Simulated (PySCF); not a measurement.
# Geometry relaxation, with input and output: C6H11F3Si (part 2 of 2)

C6H11F3Si, SMILES CC(C)(C)[SiH2]C(F)=C(F)F; PBE0-D3(BJ)/def2-SVP geometry optimisation, gas phase (PySCF 2.14.0). It belongs to a series of runs on one base structure; here: H on Si replaced by CF=CF2.

Geometry of the input (Å):
```
C  -0.7337  0.7253  1.2731
C  -0.8074  -0.2504  0.1044
C  -1.2915  0.4796  -1.1658
C  -1.7691  -1.3507  0.4410
Si 0.9260  -1.0325  -0.1886
C  2.1418  0.3746  -0.6180
F  2.2484  0.7082  -1.9188
C  2.9124  1.0308  0.2471
F  2.8622  0.7603  1.5742
F  3.7587  2.0026  0.0230
H  -1.7546  1.1613  1.4585
H  -0.0751  1.5781  1.0571
H  -0.4440  0.2800  2.1745
H  -0.6025  1.2853  -1.4201
H  -1.3474  -0.2146  -1.9984
H  -2.2558  0.9344  -0.9864
H  -1.5148  -1.8545  1.3578
H  -1.8639  -2.0820  -0.3495
H  -2.7997  -0.9415  0.5881
H  1.4160  -1.6644  1.0341
H  0.9230  -1.9078  -1.3548
```

**Trajectory as extended XYZ, continued**
```
21
Properties=species:S:1:pos:R:3:forces:R:3 step=8 energy=-22397.26023
C    -0.7877    0.8497    1.2436   -0.0026   0.0043   0.0203
C    -0.8603   -0.1743    0.1087   -0.0211  -0.0032  -0.0117
C    -1.2683    0.5167   -1.1964    0.0155   0.0168   0.0274
C    -1.8611   -1.2794    0.4592   -0.0297   0.0120  -0.0092
Si    0.8460   -0.9800   -0.1129    0.0062   0.0006   0.0172
C     2.1417    0.3115   -0.5552    0.0549   0.0190  -0.0469
F     2.0703    0.8458   -1.7939   -0.0052  -0.0136   0.0314
C     3.1223    0.7636    0.2346   -0.0230   0.0330  -0.0602
F     3.3052    0.3446    1.4616    0.0298   0.0022   0.0495
F     4.0069    1.6634   -0.1068   -0.0456  -0.0548   0.0219
H    -1.7752    1.3195    1.3979    0.0056   0.0009  -0.0094
H    -0.0699    1.6564    1.0239    0.0012  -0.0078  -0.0030
H    -0.4929    0.3861    2.1989    0.0104   0.0008  -0.0023
H    -0.5423    1.2885   -1.4963    0.0002  -0.0062  -0.0011
H    -1.3583   -0.1993   -2.0284    0.0001  -0.0031  -0.0078
H    -2.2485    1.0100   -1.0729   -0.0058  -0.0051  -0.0129
H    -1.5935   -1.7972    1.3947    0.0013   0.0023  -0.0027
H    -1.9329   -2.0366   -0.3387    0.0059   0.0035   0.0069
H    -2.8706   -0.8528    0.5975    0.0099   0.0045  -0.0031
H     1.2854   -1.6457    1.1492   -0.0006  -0.0056  -0.0106
H     0.8151   -1.9683   -1.2342   -0.0073  -0.0005   0.0065
21
Properties=species:S:1:pos:R:3:forces:R:3 step=9 energy=-22397.26033
C    -0.7620    0.8651    1.2428   -0.0018   0.0017  -0.0265
C    -0.8653   -0.1507    0.1017   -0.0513  -0.0191   0.0348
C    -1.2122    0.5608   -1.2091    0.0296   0.0141  -0.0077
C    -1.9282   -1.2053    0.4289    0.0170   0.0282  -0.0118
Si    0.8097   -1.0273   -0.0774    0.0164   0.0343  -0.0066
C     2.1425    0.2254   -0.5234    0.0259  -0.0077  -0.0555
F     2.0672    0.7570   -1.7648    0.0010  -0.0210   0.0493
C     3.1406    0.6687    0.2482    0.0171  -0.0102   0.0517
F     3.3506    0.2582    1.4753   -0.0505  -0.0125  -0.0345
F     4.0266    1.5549   -0.1175    0.0163   0.0110  -0.0139
H    -1.7269    1.3827    1.3835   -0.0013   0.0077  -0.0027
H    -0.0006    1.6341    1.0357   -0.0068   0.0058   0.0027
H    -0.5026    0.3840    2.1992   -0.0015  -0.0044   0.0174
H    -0.4467    1.3012   -1.4891   -0.0109  -0.0039   0.0017
H    -1.3094   -0.1491   -2.0460   -0.0022   0.0011  -0.0002
H    -2.1744    1.0934   -1.1117   -0.0080  -0.0025   0.0047
H    -1.7071   -1.7368    1.3688   -0.0003   0.0039  -0.0003
H    -2.0195   -1.9573   -0.3717   -0.0002   0.0042   0.0023
H    -2.9165   -0.7269    0.5460   -0.0010  -0.0013  -0.0013
H     1.1986   -1.6856    1.2050    0.0196  -0.0098  -0.0218
H     0.7670   -2.0242   -1.1903   -0.0070  -0.0197   0.0183
21
Properties=species:S:1:pos:R:3:forces:R:3 step=10 energy=-22397.26033
C    -0.7521    0.8799    1.2391    0.0016  -0.0014  -0.0361
C    -0.8687   -0.1343    0.0974   -0.0312  -0.0146   0.0470
C    -1.1892    0.5837   -1.2162    0.0192   0.0024  -0.0228
C    -1.9574   -1.1644    0.4160    0.0315   0.0181  -0.0072
Si    0.7907   -1.0457   -0.0651    0.0052   0.0385  -0.0162
C     2.1484    0.1800   -0.5117    0.0067   0.0007  -0.0509
F     2.0802    0.7169   -1.7512    0.0034  -0.0297   0.0407
C     3.1535    0.6068    0.2597    0.0135  -0.0363   0.0808
F     3.3585    0.1913    1.4864   -0.0561  -0.0117  -0.0446
F     4.0529    1.4784   -0.1056    0.0333   0.0388  -0.0246
H    -1.7065    1.4186    1.3719   -0.0030   0.0077   0.0007
H     0.0274    1.6319    1.0368   -0.0060   0.0078   0.0031
H    -0.5094    0.3939    2.1974   -0.0070  -0.0036   0.0172
H    -0.4082    1.3098   -1.4894   -0.0070   0.0018   0.0036
H    -1.2911   -0.1247   -2.0542   -0.0006   0.0031   0.0029
H    -2.1435    1.1322   -1.1290   -0.0036   0.0008   0.0082
H    -1.7557   -1.7000    1.3580   -0.0026   0.0039   0.0011
H    -2.0579   -1.9149   -0.3847   -0.0042   0.0029  -0.0005
H    -2.9355   -0.6637    0.5245   -0.0059  -0.0018  -0.0011
H     1.1596   -1.7019    1.2239    0.0206  -0.0105  -0.0163
H     0.7355   -2.0514   -1.1696   -0.0076  -0.0169   0.0150
21
Properties=species:S:1:pos:R:3:forces:R:3 step=11 energy=-22397.26086
C    -0.7530    0.8821    1.2379    0.0025  -0.0020  -0.0262
C    -0.8689   -0.1331    0.0971   -0.0167  -0.0081   0.0419
C    -1.1910    0.5840   -1.2166    0.0139  -0.0014  -0.0196
C    -1.9560   -1.1640    0.4171    0.0239   0.0115  -0.0061
Si    0.7911   -1.0440   -0.0665   -0.0030   0.0346  -0.0192
C     2.1501    0.1796   -0.5139    0.0130   0.0099  -0.0481
F     2.0853    0.7176   -1.7525   -0.0020  -0.0259   0.0247
C     3.1542    0.6029    0.2607    0.0005  -0.0347   0.0617
F     3.3510    0.1830    1.4868   -0.0292  -0.0010  -0.0207
F     4.0577    1.4731   -0.0993    0.0202   0.0225  -0.0122
H    -1.7080    1.4198    1.3705   -0.0013   0.0061   0.0005
H     0.0254    1.6350    1.0349   -0.0044   0.0070   0.0022
H    -0.5095    0.3972    2.1968   -0.0078  -0.0012   0.0111
H    -0.4110    1.3108   -1.4907   -0.0037   0.0041   0.0033
H    -1.2929   -0.1247   -2.0542   -0.0009   0.0022   0.0020
H    -2.1458    1.1316   -1.1285   -0.0013   0.0005   0.0060
H    -1.7529   -1.6987    1.3593   -0.0029   0.0032   0.0011
H    -2.0563   -1.9151   -0.3830   -0.0042   0.0018  -0.0007
H    -2.9346   -0.6646    0.5261   -0.0056  -0.0011  -0.0010
H     1.1621   -1.6997    1.2221    0.0176  -0.0116  -0.0144
H     0.7344   -2.0507   -1.1700   -0.0086  -0.0163   0.0137
21
Properties=species:S:1:pos:R:3:forces:R:3 step=12 energy=-22397.26131
C    -0.7540    0.8834    1.2369    0.0048   0.0005  -0.0081
C    -0.8682   -0.1337    0.0979    0.0072   0.0019   0.0319
C    -1.1937    0.5820   -1.2160    0.0047  -0.0034  -0.0130
C    -1.9512   -1.1667    0.4207    0.0037   0.0028  -0.0058
Si    0.7940   -1.0413   -0.0706   -0.0155   0.0245  -0.0170
C     2.1507    0.1834   -0.5201    0.0196   0.0072  -0.0242
F     2.0872    0.7228   -1.7568    0.0029  -0.0110  -0.0046
C     3.1517    0.6042    0.2603   -0.0235  -0.0170   0.0137
F     3.3370    0.1782    1.4854    0.0101   0.0100   0.0136
F     4.0579    1.4762   -0.0907    0.0019  -0.0060   0.0070
H    -1.7106    1.4186    1.3695    0.0008   0.0023  -0.0007
H     0.0214    1.6390    1.0325   -0.0018   0.0031   0.0005
H    -0.5086    0.4011    2.1969   -0.0082   0.0017  -0.0001
H    -0.4161    1.3107   -1.4914   -0.0013   0.0051   0.0032
H    -1.2954   -0.1271   -2.0533   -0.0011   0.0002   0.0007
H    -2.1497    1.1272   -1.1259    0.0013   0.0001   0.0021
H    -1.7451   -1.6999    1.3630   -0.0019   0.0017   0.0016
H    -2.0514   -1.9187   -0.3785   -0.0029  -0.0004  -0.0009
H    -2.9313   -0.6700    0.5311   -0.0025  -0.0017  -0.0008
H     1.1728   -1.6971    1.2154    0.0103  -0.0114  -0.0085
H     0.7340   -2.0501   -1.1720   -0.0085  -0.0104   0.0093
21
Properties=species:S:1:pos:R:3:forces:R:3 step=13 energy=-22397.26154
C    -0.7521    0.8848    1.2365    0.0038   0.0025  -0.0053
C    -0.8672   -0.1331    0.0984    0.0149   0.0053   0.0226
C    -1.1926    0.5827   -1.2156   -0.0021  -0.0044  -0.0104
C    -1.9510   -1.1649    0.4219   -0.0017  -0.0005  -0.0035
Si    0.7938   -1.0425   -0.0742   -0.0162   0.0153  -0.0124
C     2.1524    0.1801   -0.5250    0.0109  -0.0066   0.0033
F     2.0954    0.7175   -1.7624    0.0072  -0.0124  -0.0074
C     3.1475    0.6022    0.2623   -0.0175   0.0032   0.0077
F     3.3234    0.1814    1.4907    0.0004  -0.0015   0.0043
F     4.0561    1.4738   -0.0837    0.0061  -0.0012  -0.0005
H    -1.7082    1.4210    1.3683   -0.0002   0.0011  -0.0011
H     0.0235    1.6402    1.0318    0.0001  -0.0014  -0.0003
H    -0.5077    0.4034    2.1973   -0.0053   0.0004  -0.0008
H    -0.4153    1.3117   -1.4910    0.0002   0.0038   0.0028
H    -1.2952   -0.1261   -2.0529    0.0006   0.0004   0.0012
H    -2.1486    1.1279   -1.1247    0.0017   0.0019   0.0001
H    -1.7450   -1.6980    1.3643   -0.0010   0.0014   0.0012
H    -2.0524   -1.9172   -0.3770   -0.0010   0.0003  -0.0006
H    -2.9307   -0.6676    0.5325   -0.0004  -0.0006  -0.0009
H     1.1776   -1.7006    1.2091    0.0056  -0.0064  -0.0024
H     0.7279   -2.0544   -1.1726   -0.0061  -0.0004   0.0026
```

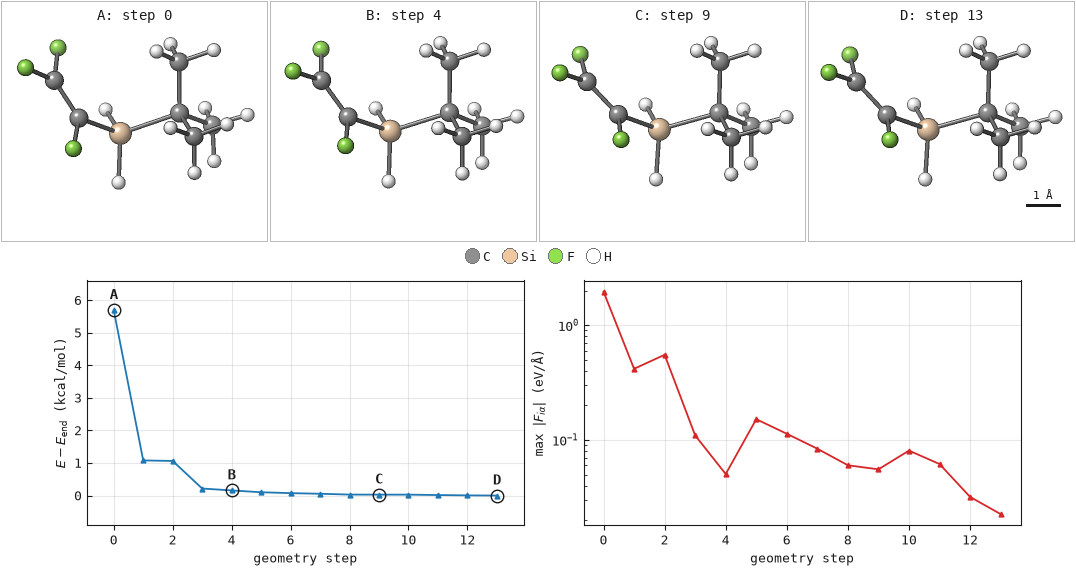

**Figure 1.** Frames of the relaxation (ball-and-stick view, seen at a tilt) above the curves, on which the letters mark them (steps are counted from 0).

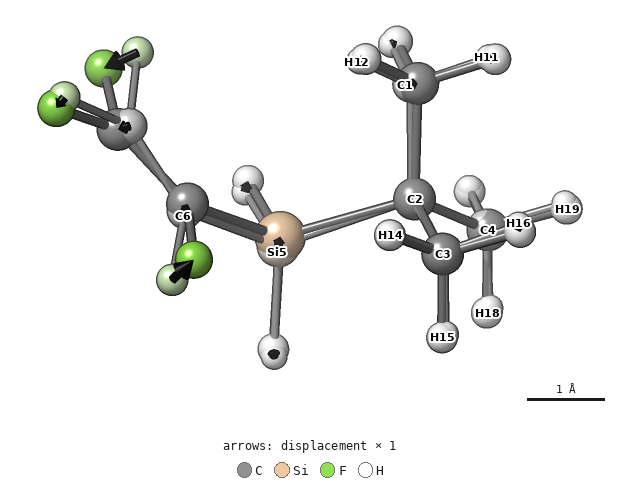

**Figure 2.** Start (faint) and end (solid) with the displacements as black arrows, at true length (ball-and-stick view, seen at a tilt). The two geometries are laid on each other by the best rigid fit. The atom that moves furthest after the best rigid fit is F9 (0.51 Å). Largest moves by element: F 0.51 Å, C 0.17 Å, H 0.15 Å, Si 0.12 Å. Distances before and after: C1–H13 1.046 → 1.102 Å, C8–F9 1.355 → 1.310 Å, Si5–H20 1.461 → 1.492 Å, C2–C4 1.500 → 1.531 Å. Among the angles that change: C6–C8–F10 129.0° → 124.9°, H20–Si5–H21 114.2° → 110.2°, H15–C3–H16 110.5° → 107.4°. The energy falls by 5.69 kcal/mol in 13 geometry steps. The largest force component goes from 2 to 0.023 eV/Å. (Atoms are counted from 1 in the order of the input.)

**Results in brief**

| quantity | value |
| --- | --- |
| outcome | converged |
| total energy | −823.084187 hartree |
| dipole moment | 1.62 D |
| point group | C1 |
| wall time | 5.7 min |
| peak memory | 0.92 GiB |

Hardware used: one thread of Arm Neoverse V2. The host was shared with other jobs.
